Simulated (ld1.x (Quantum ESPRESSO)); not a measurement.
## Run report: Tc, pseudopotential generation

System: technetium (Tc, Z = 43), core [Kr], reference valence 4d5.5 5s1.5 5p0, valence charge 7.
Method: ultrasoft potential, PBE, scalar-relativistic, made with ld1.x (Quantum ESPRESSO) 7.5.

**Input file**
```
 &input
   title='Tc', zed=43., rel=1, dft='PBE', iswitch=3,
   config='[Kr] 4d5.5 5s1.5 5p0',
   nld=3, rlderiv=4.05, eminld=-2.0, emaxld=5.0, deld=0.02
 /
 &inputp
   pseudotype=3, tm=.true., lloc=-2, rcloc=3.00,
   nlcc=.false.,
   which_augfun='PSQ', rmatch_augfun_nc=.true.,
   file_pseudopw='Tc.UPF', file_wfcaegen='ae.wfc', file_wfcncgen='nc.wfc', file_beta='beta', file_chi='chi', file_wfcusgen='us.wfc'
 /
6
5S  1  0   1.50   0.00  1.85  2.45  0.0
5S  1  0   0.00   3.05  1.85  2.45  0.0
5P  2  1   0.00   0.00  3.00  3.75  0.0
5P  2  1   0.00   2.25  3.00  3.75  0.0
4D  3  2   5.50   0.00  1.80  2.35  0.0
4D  3  2   0.00   0.45  1.80  2.35  0.0
 &test
   configts(1)='4d5.5 5s1.5 5p0'
 /
```

Launched with:
```bash
ld1.x < Tc.in > Tc.out
```

**Log**
```
     Program LD1 v.7.5
     --------------------------- All-electron run ----------------------------

     Tc
     scalar relativistic calculation

     atomic number is 43.00
     dft =PBE   lsd =0 sic =0 latt =0  beta=0.20 tr2=1.0E-14
     Exchange-correlation= PBE
                           (   1   4   3   4   0   0   0)
     mesh =1231 r(mesh) = 100.86670 a.u. xmin = -7.00 dx = 0.01250
     1 Ry =  13.60569312 eV, c = 137.03599908

     n l     nl                  e(Ry)          e(Ha)          e(eV)
     1 0     1S 1( 2.00)     -1533.7038      -766.8519    -20867.1031
     2 0     2S 1( 2.00)      -218.7048      -109.3524     -2975.6310
     2 1     2P 1( 6.00)      -195.7217       -97.8608     -2662.9287
     3 0     3S 1( 2.00)       -37.9924       -18.9962      -516.9130
     3 1     3P 1( 6.00)       -30.4474       -15.2237      -414.2578
     4 0     4S 1( 2.00)        -5.2765        -2.6383       -71.7906
     4 1     4P 1( 6.00)        -3.2218        -1.6109       -43.8348
     3 2     3D 1(10.00)       -18.2387        -9.1194      -248.1507
     4 2     4D 1( 5.50)        -0.4058        -0.2029        -5.5209
     5 0     5S 1( 1.50)        -0.3377        -0.1689        -4.5953
     5 1     5P 1( 0.00)        -0.0868        -0.0434        -1.1813

     final scf error:  5.4E-15 reached in  30 iterations

     Etot =   -8571.236354 Ry,   -4285.618177 Ha, -116617.611511 eV

     Ekin =    8850.485558 Ry,    4425.242779 Ha,  120416.990486 eV
     Encl =  -20661.434095 Ry,  -10330.717048 Ha, -281113.131780 eV
     Eh   =    3496.289360 Ry,    1748.144680 Ha,   47569.440105 eV
     Exc  =    -256.577176 Ry,    -128.288588 Ha,   -3490.910323 eV

     normalization and overlap integrals

     s(1S/1S) =  1.000000  <r> =   0.0343  <r2> =    0.0016  r(max) =   0.0224
     s(2S/2S) =  1.000000  <r> =   0.1496  <r2> =    0.0264  r(max) =   0.1257
     s(2P/2P) =  1.000000  <r> =   0.1304  <r2> =    0.0208  r(max) =   0.1004
     s(3S/3S) =  1.000000  <r> =   0.4154  <r2> =    0.1976  r(max) =   0.3730
     s(3P/3P) =  1.000000  <r> =   0.4164  <r2> =    0.2016  r(max) =   0.3638
     s(4S/4S) =  1.000000  <r> =   1.0594  <r2> =    1.2724  r(max) =   0.9525
     s(4P/4P) =  1.000000  <r> =   1.1764  <r2> =    1.5877  r(max) =   1.0266
     s(3D/3D) =  1.000000  <r> =   0.3990  <r2> =    0.1911  r(max) =   0.3131
     s(4D/4D) =  1.000000  <r> =   1.7756  <r2> =    3.9296  r(max) =   1.2857
     s(5S/5S) =  1.000000  <r> =   3.3906  <r2> =   13.2596  r(max) =   2.7907
     s(5P/5P) =  1.000000  <r> =   5.0409  <r2> =   30.1892  r(max) =   3.8624

     ------------------------ End of All-electron run ------------------------

     --------------------- Generating US pseudopotential ---------------------

      Generating local potential from pseudized AE potential:
      Matching radius rcloc =   3.0000
      Enforcing V''(0)=0 (lloc=-2)

      Local pseudo, rcloc= 2.971 Estimated cut-off energy=     3.60 Ry
      Wfc-us  5S rcutus= 2.432  Estimated cut-off energy=    20.47 Ry
      Wfc-us  5S rcutus= 2.432  Estimated cut-off energy=    12.91 Ry
      Wfc-us  5P rcutus= 3.720  Estimated cut-off energy=     5.38 Ry
      Wfc-us  5P rcutus= 3.720  Estimated cut-off energy=    11.85 Ry
      Wfc-us  4D rcutus= 2.372  Estimated cut-off energy=    20.78 Ry
      Wfc-us  4D rcutus= 2.372  Estimated cut-off energy=    33.07 Ry

     Q pseudized with Bessel functions
     Expected ecutrho=     142.0508 due to l1=  2   l2=  2

       Warning: n=1, l=0 expected 0 nodes, found 1
       Setting wfc to zero for this iteration
       (This warning will only be printed once per wavefunction)

       Zero norm: self consistency problem; state:  2 (l=  0, j=0.0)

 %%%%%%%%%%%%%%%%%%%%%%%%%%%%%%%%%%%%%%%%%%%%%%%%%%%%%%%%%%%%%%%%%%%%%%%%%%%%%%
     Error in routine chargeps (1):
     negative rho
 %%%%%%%%%%%%%%%%%%%%%%%%%%%%%%%%%%%%%%%%%%%%%%%%%%%%%%%%%%%%%%%%%%%%%%%%%%%%%%

     stopping ...
```

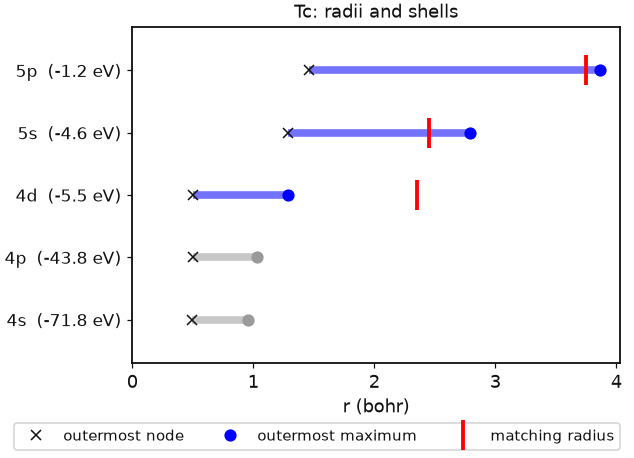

Fig. 1: Outer shells of the all-electron reference atom: each bar runs from the outermost node (or the nucleus) to the outermost maximum of u(r); the tick is the radius chosen for the pseudo-wave. Shells without a tick have no pseudo-wave of their own. Levels, nodes and maxima are from ld1.x, scalar-relativistic.

- Radii against the shells: 4d: 2.35 bohr, outside the maximum; 5s: 2.45 bohr, between node and maximum; 5p: 3.75 bohr, between node and maximum.

**What the run reported**

| quantity | value |
| --- | --- |
| outcome | ended with an error |
| hardware | 1 CPU thread, shared host |

**What went wrong**

The generator stopped with the message “chargeps: negative rho”. In words: the spherical valence density built from the smooth waves and the augmentation charge turned negative at some radius.

The calculation behind this lasted 0.16 s of wall time on one thread (processor not recorded).
